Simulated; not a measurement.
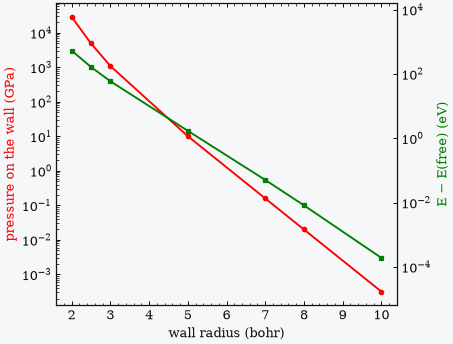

System: the hassium ion Hs⁺, configuration [Rn] 5f14 6d5 7s2 (high spin). It is put inside a hard spherical wall of varying radius. Method: scalar-relativistic Kohn-Sham, r2SCAN, spin-polarised, spherical densities, finite nucleus; computed with the in-house radial solver. The plot shows the pressure on the wall (left axis) and the energy above the free species (right axis).

### Read the pressure and the energy cost of confinement.

The pressure grows from 0.00032 GPa at 10 bohr through 10 GPa at 5 bohr to 29000 GPa at 2 bohr, and the energy above the free species from 0.000190 eV through 1.71 eV to 534.8 eV. The pressure is −dE/dV with V = 4πR³/3.

Run times: 9 timed runs behind this took 0.3 to 0.34 s of wall time each (median 0.32 s), on one thread of Arm Neoverse V2. The hosts were shared, so the times are rough.
